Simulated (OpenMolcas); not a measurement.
**CO: geometry relaxation (part 1 of 3)**

The run: geometry relaxation of CO. Method and program: CASSCF/ANO-R1, sfX2C (OpenMolcas 26.06).

The geometry comes from this level: PBE0-D4/def2-TZVP.

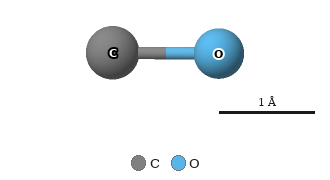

The structure as given in the input (ball-and-stick view, seen on its broad side). Bond lengths as drawn: C–O 1.12 Å.

**Input file**
```
>>> EXPORT MOLCAS_PRINT=2
&GATEWAY
COORD = mol.xyz
BASIS = ANO-R1
GROUP = NoSym
>>> COPY $CurrDir/step2.RasOrb $Project.RasOrb
>>> EXPORT MOLCAS_MAXITER=40
>>> Do While
&SEWARD
&RASSCF
FILEORB = $Project.RasOrb
SPIN = 1
NACTEL = 10 0 0
INACTIVE = 2
RAS2 = 8
ORBLISTING = Nothing
&SLAPAF
>>> EndDo
```

**File mol.xyz**
```
2

C      0.479900    -0.155100     0.247200
O     -0.479900     0.155100    -0.247200
```

Hardware: 1 thread of Intel Xeon (Granite Rapids), 64 GiB of memory available, shared host.

Run as:
```bash
export MOLCAS_MEM=1860
pymolcas step17.inp > step17.log
```

**Output**
```
--- Start Module: gateway ---

                                              &GATEWAY

                       available to each process: 1.9 GB of memory, 1 thread

++    Symmetry information:
      ---------------------

                    Character Table for C1

                             E
                    a        1  x, y, xy, Rz, z, xz, Ry, yz, Rx, I
--

++    Basis set information:
      ----------------------

      Basis set label: C.ANO-R...3S2P1D.

      Electronic valence basis set:
      ------------------
      Associated Effective Charge   6.000000 au
      Associated Actual Charge      6.000000 au
      Nuclear Model: Finite nucleus - Gaussian distribution
        Gaussian exponent, Xi/bohr**(-2):  6.80775E+08

      Shell  nPrim  nBasis  Cartesian Spherical Contaminant
         s      12       3        X
         p       7       2        X
         d       3       1                 X

      Basis set label: O.ANO-R...3S2P1D.

      Electronic valence basis set:
      ------------------
      Associated Effective Charge   8.000000 au
      Associated Actual Charge      8.000000 au
      Nuclear Model: Finite nucleus - Gaussian distribution
        Gaussian exponent, Xi/bohr**(-2):  5.86314E+08

      Shell  nPrim  nBasis  Cartesian Spherical Contaminant
         s      13       3        X
         p       8       2        X
         d       4       1                 X
--

++    Molecular structure info:
      -------------------------

                    ************************************************
                    **** Cartesian Coordinates / bohr, angstrom ****
                    ************************************************

     Center  Label                x              y              z                     x              y              z
        1      C1               0.906880      -0.293097       0.467140              0.479900      -0.155100       0.247200
        2      O2              -0.906880       0.293097      -0.467140             -0.479900       0.155100      -0.247200
--

            Nuclear Potential Energy             22.61178329 au

--- Stop Module: gateway /rc=_RC_ALL_IS_WELL_ ---

>>> COPY step2.RasOrb step17.RasOrb

>>> EXPORT MOLCAS_MAXITER = 40

--- Start Module: seward ---

                                              &SEWARD

                       available to each process: 1.9 GB of memory, 1 thread

               SEWARD will generate:
                  Multipole Moment integrals up to order  2
                  Kinetic Energy integrals
                  Nuclear Attraction integrals (finite nuclei - Gaussian type)
                  One-Electron Hamiltonian integrals
                  Velocity integrals
                  Relativistic X2C integrals
                  Orbital angular momentum around ( -0.1294   0.0418  -0.0667 )
                  Velocity quadrupole around ( -0.1294   0.0418  -0.0667 )
                  Atomic mean-field integrals
                  Two-Electron Repulsion integrals

                   Integrals are discarded if absolute value <: 1.00E-14
                   Integral cutoff threshold is set to       <: 1.00E-16

            Nuclear Potential Energy             22.61178329 au

      Basis set specifications :
      Symmetry species         a
      Basis functions           28

--- Stop Module: seward /rc=_RC_ALL_IS_WELL_ ---

--- Start Module: rasscf ---

                                              &RASSCF

                       available to each process: 1.9 GB of memory, 1 thread

      Header of the ONEINT file:
      --------------------------

      OrdInt status: non-squared

      Cartesian coordinates in angstrom:
      -----------------------------------------------------
      No.  Label        X            Y            Z
      -----------------------------------------------------
       1   C1         0.47990000  -0.15510000   0.24720000
       2   O2        -0.47990000   0.15510000  -0.24720000
      -----------------------------------------------------
      Nuclear repulsion energy =   22.61178329

++    Wave function specifications:
      -----------------------------

      Number of closed shell electrons           4
      Number of electrons in active shells      10
      Max number of holes in RAS1 space          0
      Max nr of electrons in RAS3 space          0
      Number of inactive orbitals                2
      Number of active orbitals                  8
      Number of secondary orbitals              18
      Spin quantum number                      0.0
      State symmetry                             1
--

++    Orbital specifications:
      -----------------------

      Symmetry species                           1
                                                 a
      Frozen orbitals                            0
      Inactive orbitals                          2
      Active orbitals                            8
      RAS1 orbitals                              0
      RAS2 orbitals                              8
      RAS3 orbitals                              0
      Secondary orbitals                        18
      Deleted orbitals                           0
      Number of basis functions                 28
--

++    CI expansion specifications:
      ----------------------------

      Number of CSFs                          1176
      Number of spin combinations             1596
      Number of determinants                  3136
      Number of root(s) required                 1
      Root chosen for geometry opt.              1
      CI root used                               1

      highest root included in the CI            1
      max. size of the explicit Hamiltonian    200
--

++    Optimization specifications:
      ----------------------------

      RASSCF algorithm: Conventional
      Maximum number of macro iterations       200
      Maximum number of SX iterations          100
      Threshold for RASSCF energy            1.000E-08
      Threshold for max MO rotation          1.000E-01
      Threshold for max BLB element          1.000E-04
      Level shift parameter                  5.000E-01
      Make Quasi-Newton update
--

      The MO-coefficients are taken from the file:
      step17.RasOrb
      Title: RASSCF average (pseudo-natural) orbitals

      Total molecular charge    0.00

      ************************************************************************************************************************
      *                                            Wave function control section                                             *
      ************************************************************************************************************************

                                         RASSCF iterations: Energy and convergence statistics
                                         ----------------------------------------------------

          iter iter root      energy       change     param      element    value   shift minimum  type update hh:mm:ss
 Nr of preliminary CI iterations:   4
        1   1    5    1  -112.96905938    0.00E+00   4.95E-04    7  23 1 -1.66E-04*  0.00   0.00    SX    NO    0:00:00
        2   1    5    1  -112.96905951   -1.24E-07* -7.37E-05    4  23 1  2.44E-05   0.00   0.00    SX    NO    0:00:00
        3   1    4    1  -112.96905951   -6.70E-09   2.14E-05    6  13 1  7.62E-06   0.00   0.00    SX    NO    0:00:00
        4   6    5    1  -112.96906355   -4.04E-06*  4.34E-04    7  23 1  1.56E-04*  0.00   0.00    SX    NO    0:00:00
        5   3    5    1  -112.96906365   -9.12E-08* -1.35E-04    4  23 1 -3.20E-05   0.00   1.43    QN   YES    0:00:00
        6   3    4    1  -112.96906366   -1.25E-08* -3.57E-05    7  23 1 -1.11E-05   0.00   1.09    QN   YES    0:00:00
        7   1    3    1  -112.96906366   -5.57E-10   1.54E-05    7  23 1 -4.69E-06   0.00   1.07    QN   YES    0:00:00
      Convergence after  7 iterations
        8   1    3    1  -112.96906366   -5.20E-11   1.54E-05    4  26 1  3.55E-07   0.00   1.07    QN   YES    0:00:00

      ************************************************************************************************************************
                                                      Wave function printout:
                       occupation of active orbitals, and spin coupling of open shells (u,d: Spin up or down)
      ************************************************************************************************************************

      Note: transformation to natural orbitals
      has been made, which may change the order of the CSFs.

      printout of CI-coefficients larger than  0.05 for root  1
      energy=    -112.969064
      conf/sym  11111111     Coeff  Weight
             1  22222000  -0.97094 0.94272
            91  22202200   0.09981 0.00996
           112  22ud2ud0   0.08992 0.00809
           137  2u2d2u0d   0.05418 0.00294
           174  22022020   0.09981 0.00996
           199  2ud220ud   0.05418 0.00294
           291  22uu2dd0   0.08325 0.00693
           309  2u2u2d0d   0.05368 0.00288
           342  2uu220dd   0.05368 0.00288

      Natural orbitals and occupation numbers for root  1
      sym 1:   1.997800   1.981826   1.955428   1.955428   1.991086   0.049503   0.049503   0.019424

      ************************************************************************************************************************
      *                                                    Final results                                                     *
      ************************************************************************************************************************

++    Final optimization conditions:
      ------------------------------

      Average CI energy                            -112.96906366
      RASSCF energy for state  1                   -112.96906366
      Super-CI energy                                -0.00000000
      RASSCF energy change                            0.00000000
      Max change in MO coefficients               1.541E-05
      Max non-diagonal density matrix element     1.545E-05
      Maximum BLB matrix element                  3.553E-07
      (orbital pair   4,  26 in symmetry   1)
      Norm of electronic gradient            9.088E-07
--

      Final state energy(ies):
      ------------------------

::    RASSCF root number  1 Total energy:   -112.96906366
      Von Neumann Entropy (Root   1) =  0.41373

      Mulliken population analysis for root number:  1
      -----------------------------------------------

++    Molecular charges:
      ------------------

      Mulliken charges per centre
      ---------------------------

                C1      O2
      Total    5.8767  8.1233

      N-E      0.1233 -0.1233

      Total electronic charge=   14.000000

      Total            charge=   -0.000000
--

      Expectation values of various properties for root number:  1
      -----------------------------------------------------------

++    Molecular properties:
      ---------------------

      Charge (e):
                      =   -0.0000
      Dipole Moment (debye):
      Origin of the operator (angstrom)=   -0.0685    0.0221   -0.0353
                   X= -2.8372E-01               Y=  9.1695E-02               Z= -1.4614E-01           Total=  3.3206E-01
      Quadrupole Moment (debye*angstrom):
      Origin of the operator (angstrom)=   -0.0685    0.0221   -0.0353
                  XX= -1.1489E+01              XY=  4.5781E-01              XZ= -7.2966E-01              YY= -1.0220E+01
                  YZ=  2.3582E-01              ZZ= -1.0448E+01
      In traceless form (debye*angstrom)
                  XX= -1.1546E+00              XY=  6.8671E-01              XZ= -1.0945E+00              YY=  7.4823E-01
                  YZ=  3.5373E-01              ZZ=  4.0639E-01
--

      LoProp population analysis for root number:  1
      -----------------------------------------------

++    LoProp analysis:
      ----------------

++    Static properties:
      ------------------

      LoProp Charges per center

                   C1       O2
      Nuclear      6.0000   8.0000
      Electronic  -5.9769  -8.0231

      Total        0.0231  -0.0231
--

      Natural Bond Order analysis for root number:  1

++    Natural Bond Order analysis
      ---------------------------
      Based on LoProp computed density
      -------------------------------------------------------------------------------------
      Atom A       Atom B       Bond Order
        C1           O2             0.782
      -------------------------------------------------------------------------------------
      NBO located      1.565 electrons involved in    1 bonds.
      NBO located      0.999 non-bonded electrons on atom C1
      NBO located      0.997 non-bonded electrons on atom O2
      The remaining    4.257 electrons are to be considered as diffuse
--

--

      Average orbitals are written to the RASORB file
      Natural orbitals for root   1 are written to the RASORB.1 file
      Spin density orbitals for root   1 are written to the SPDORB.1 file

--- Stop Module: rasscf /rc=_RC_ALL_IS_WELL_ ---

--- Start Module: slapaf ---

                                              &SLAPAF

                       available to each process: 1.9 GB of memory, 1 thread

--- Stop Module: slapaf /rc=_RC_INVOKED_OTHER_MODULE_ ---

--- Start Module: alaska ---

                                              &ALASKA

                       available to each process: 1.9 GB of memory, 1 thread

                     Threshold for contributions to the gradient: 1.000E-07

                    ********************************************
                    * Symmetry Adapted Cartesian Displacements *
                    ********************************************

           Irreducible representation : a
           Basis function(s) of irrep: x, y, xy, Rz, z, xz, Ry, yz, Rx, I

 Basis Label        Type   Center Phase
   1   C1           x         1     1
   2   C1           y         1     1
   3   C1           z         1     1
   4   O2           x         2     1
   5   O2           y         2     1
   6   O2           z         2     1

                     No automatic utilization of translational and rotational invariance of the energy is employed.

 Conventional ERI gradients!

 **************************************************
 *              Molecular gradients               *
 **************************************************

  Irreducible representation: a
 ------------------------------------------------------------------------------------------
                              X                       Y                       Z
 ------------------------------------------------------------------------------------------
  C1               -4.94856983901837E-02    1.59933982412737E-02   -2.54904451772227E-02
  O2                4.94856983901837E-02   -1.59933982412754E-02    2.54904451772191E-02
 ------------------------------------------------------------------------------------------

--- Stop Module: alaska /rc=_RC_ALL_IS_WELL_ ---

--- Start Module: slapaf ---

                                              &SLAPAF

                       available to each process: 1.9 GB of memory, 1 thread

++       Slapaf input parameters:
         ------------------------

 Maximum number of iterations:                40
 Convergence test a la Schlegel.
 Convergence criterion on gradient/para.<=: 3.0E-04
 Convergence criterion on step/parameter<=: 3.0E-04
 Convergence criterion on energy change <=: 0.0E+00
 Parameters for step-restricted optimization
 Maximum step length (initial seed):       3.00E-01

 -RFO activated with parameters:
   Maximum number of data points used in RFO:      5
 Line search is performed

 -Optimization for minimum.
  Optimization method: RS-RFO.

 -Initial Hessian guessed by Hessian Model Function (HMF).
  HMF augmented with weak interactions.

 -Hessian update method: Broyden-Fletcher-Goldfarb-Shanno
  Maximum number of points in Hessian update:  5

 -Relaxation will be done on non-redundant internal coordinates, based on
  force constant weighted redundant internal coordinates.

--

 ******************************************
 * Statistics of the internal coordinates *
 ******************************************
 Translations and Rotations:         0
 Bonds                     :         1
 Angles                    :         0
 Torsions                  :         0
 Out-of-plane angles       :         0
```

Time and hardware: the OpenMolcas run behind this (2 atoms in its input) took 7.8 s of wall time on one thread of Intel Xeon 6975P-C (Granite Rapids). The machine was shared, so the time is rough.
